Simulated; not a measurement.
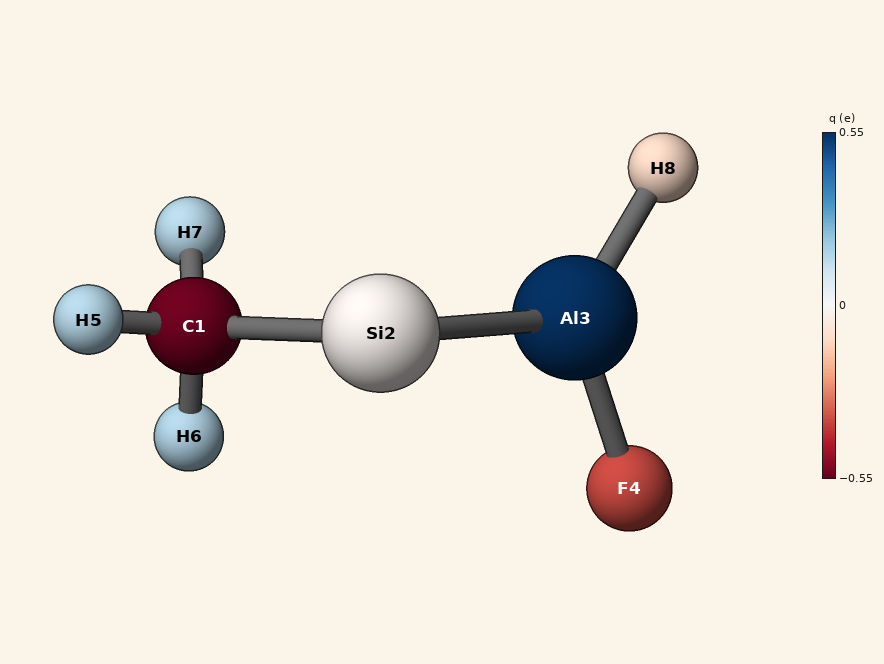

Atoms are coloured by their Mulliken charges. The computed structure is the end point of a PBE0-D4/def2-TZVP optimisation. No frequency run is at hand to confirm it as a minimum. Properties computed with RKS PBE0-D4/def2-TZVP.

Give the Mulliken charges atom by atom.

| atom | value (e) |
| --- | --- |
| C1 | −0.53 |
| Si2 | −0.02 |
| Al3 | 0.54 |
| F4 | −0.36 |
| H5 | 0.16 |
| H6 | 0.16 |
| H7 | 0.15 |
| H8 | −0.10 |

Mulliken values depend strongly on the basis set and can even reverse the polarity of a bond.

The PBE0-D4/def2-TZVP run behind this (8 atoms in its input) took 90 s (wall time) on 2 threads of AMD EPYC 7B13. The host was shared, so the time is rough. The program was a development build.
